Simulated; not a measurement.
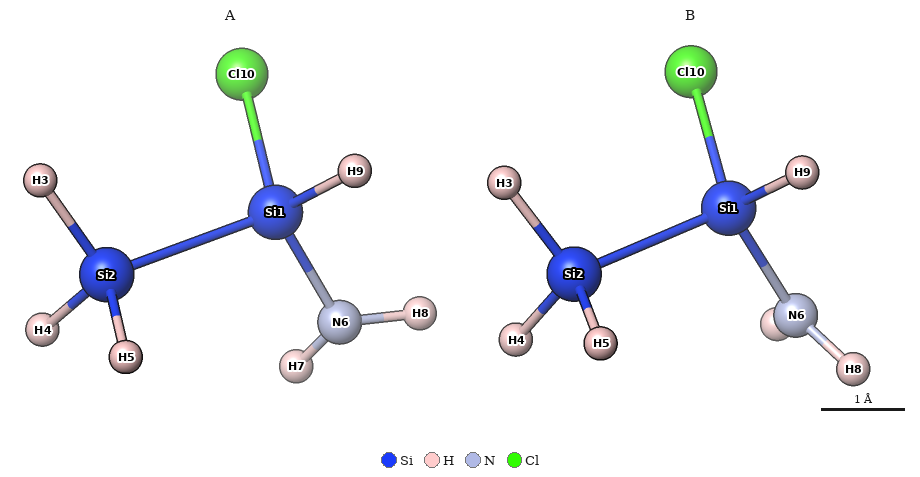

Two geometries of Si2NH6Cl, drawn at one scale. One is the start of a relaxation, the other its converged end. Style: ball-and-stick. Shown at a tilt.

Level of theory: RKS PBE-D4/6-31G*. Set-up: no spin polarisation; force threshold 0.02 eV/Å; at most 40 steps.

Which geometry has the lower energy?

Answer. Structure A is the relaxed one. The run prepares the start of a later molecular dynamics calculation, from a guessed geometry. H8 moves most after the best rigid fit: 0.94 Å. Largest moves by element: H 0.94 Å, N 0.21 Å, Cl 0.14 Å, Si 0.10 Å. Some distances before and after: Si1–Si2 2.220 → 2.343 Å, Si1–N6 1.820 → 1.734 Å, N6–H7 1.060 → 1.021 Å, Si1–H9 1.459 → 1.497 Å. Among the angles between lasting bonds that change: H7–N6–H8 120.0° → 110.3°, N6–Si1–Cl10 109.5° → 115.5°, Si2–Si1–H9 109.5° → 114.7°. Over 8 accepted moves (9 points after the start) the energy falls by 0.614 eV. The largest force component goes from 2.1 to 0.013 eV/Å. The line search rejected the trial step at point 7 of the run, counted from 0. The run took 25 s on 1 thread of Intel(R) Xeon(R) Platinum 8488C (Sapphire Rapids), on a shared host, peak memory 0.14 GiB.
